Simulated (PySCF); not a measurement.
## C₅H₇NO₂: NMR shielding calculation

System: C₅H₇NO₂, SMILES NCc1ccc(O)o1.
Method: GIAO PBE0/IGLO-II NMR shielding, non-relativistic, gas phase (PySCF 2.14.0).

The geometry comes from this level: GFN2-xTB. It belongs to a series of runs on one base structure; here: PBE0/IGLO-II; grid level 4; guess vsap. Figures and captions count atoms from 1; the log counts them from 0 in places.

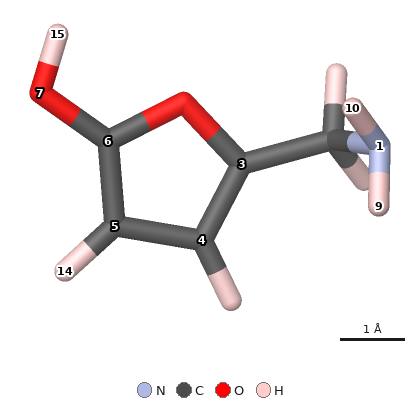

Figure 1. The input geometry (stick view, seen at an oblique angle; atoms are numbered from 1 in the order of the input). Bond lengths as drawn: C–C 1.36 to 1.50 Å, C–H 1.07 to 1.09 Å, C–N 1.46 Å, C–O 1.34 to 1.37 Å, H–N 1.01 Å and H–O 0.97 Å.

**The input**
```
{"job": {"kind": "nmr", "xc": "PBE0", "basis": "IGLO-II", "pop": false, "scf": {"guess": "vsap"}, "grid": 4}, "charge": 0, "multiplicity": 1}
N     -2.152399     1.352042    -0.269598
C     -1.112197     1.257724     0.748434
C     -0.123214     0.157549     0.518164
C     -0.144614    -1.169772     0.812540
C      1.042626    -1.738694     0.277122
C      1.699755    -0.705844    -0.314271
O      2.871400    -0.678454    -0.972097
O      1.014680     0.446545    -0.186809
H     -2.680617     0.486647    -0.309157
H     -1.732859     1.498028    -1.182102
H     -0.584765     2.214439     0.770222
H     -1.605752     1.104910     1.711062
H     -0.907832    -1.688730     1.355648
H      1.360804    -2.757670     0.323837
H      3.050569     0.229269    -1.247356
```

The first line tells a small driver script what to run in PySCF; the rest is the geometry in Å.

Hardware: 1 CPU thread, shared host.

Run as:
```bash
OMP_NUM_THREADS=1 python <driver script> task.json out
```

**Output**
```
final grid: 337392 points
cycle   1  E = -396.3930795233  dE =  1.767e+00  |g| = 3.444e+00  |ddm| = 1.411e+01
cycle   2  E = -382.9319829453  dE =  1.346e+01  |g| = 7.784e+00  |ddm| = 1.557e+01
cycle   3  E = -398.7950790961  dE = -1.586e+01  |g| = 1.874e+00  |ddm| = 6.891e+00
cycle   4  E = -399.4063739934  dE = -6.113e-01  |g| = 8.285e-01  |ddm| = 1.676e+00
cycle   5  E = -399.5533533731  dE = -1.470e-01  |g| = 2.415e-01  |ddm| = 6.476e-01
cycle   6  E = -399.5655438876  dE = -1.219e-02  |g| = 6.790e-02  |ddm| = 2.150e-01
cycle   7  E = -399.5664638932  dE = -9.200e-04  |g| = 1.915e-02  |ddm| = 5.709e-02
cycle   8  E = -399.5665197051  dE = -5.581e-05  |g| = 8.898e-03  |ddm| = 1.602e-02
cycle   9  E = -399.5665368455  dE = -1.714e-05  |g| = 1.390e-03  |ddm| = 6.345e-03
cycle  10  E = -399.5665371534  dE = -3.079e-07  |g| = 8.008e-04  |ddm| = 1.640e-03
cycle  11  E = -399.5665372797  dE = -1.263e-07  |g| = 2.118e-04  |ddm| = 6.175e-04
cycle  12  E = -399.5665372864  dE = -6.710e-09  |g| = 9.672e-05  |ddm| = 1.908e-04
cycle  13  E = -399.5665372884  dE = -1.992e-09  |g| = 2.510e-05  |ddm| = 7.784e-05
cycle  14  E = -399.5665372885  dE = -1.240e-10  |g| = 1.106e-05  |ddm| = 2.297e-05
converged SCF energy = -399.5665372885

GIAO shielding tensors (ppm)
atom      isotropic    diamagn.    paramagn.     s11        s22        s33       span
  0 N      212.317     324.199    -111.883    187.040    213.084    236.826     49.786
  1 C      144.390     241.625     -97.235    122.430    147.983    162.758     40.327
  2 C       35.005     256.271    -221.267    -46.081     53.698     97.398    143.479
  3 C       76.320     256.585    -180.265     -3.262     74.761    157.459    160.721
  4 C      103.004     255.867    -152.862     50.876     93.736    164.401    113.525
  5 C       27.114     258.293    -231.179    -41.302     49.242     73.400    114.702
  6 O      234.236     384.175    -149.940    176.723    247.878    278.107    101.384
  7 O       57.571     403.197    -345.626    -30.546     27.602    175.658    206.204
  8 H       31.657      32.707      -1.050     25.909     29.957     39.105     13.196
  9 H       31.212      33.033      -1.821     25.126     30.134     38.377     13.251
 10 H       28.568      29.990      -1.422     23.958     28.775     32.972      9.014
 11 H       28.482      30.020      -1.538     23.522     28.576     33.347      9.826
 12 H       25.943      33.007      -7.064     23.896     25.893     28.040      4.144
 13 H       26.865      31.058      -4.193     23.975     27.269     29.350      5.374
 14 H       27.818      31.339      -3.521     19.800     26.387     37.267     17.467
```

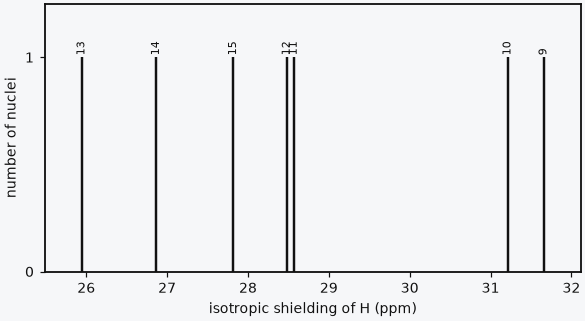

Figure 2. Isotropic shieldings of the hydrogen nuclei in this fixed geometry, labelled by atom number; shielding grows to the right, so chemical shift grows to the left. The least shielded is H13 (25.9 ppm), the most shielded H9 (31.7 ppm).

**Key numbers**

| quantity | value |
| --- | --- |
| outcome | converged |
| total energy | −399.566537 hartree |
| HOMO | −5.75 eV |
| LUMO | 0.61 eV |
| dipole moment | 0.61 D |
| isotropic shielding, N | 212.3 ppm |
| isotropic shielding, C | 27.1 to 144.4 ppm |
| isotropic shielding, O | 57.6 to 234.2 ppm |
| isotropic shielding, H | 25.9 to 31.7 ppm |
| wall time | 49 s |
| peak memory | 0.86 GiB |

**Notes**

Settings chosen away from the usual ones: PBE0/IGLO-II; grid level 4; guess vsap.

Hardware: one thread of Arm Neoverse V2. The machine was shared with other jobs.
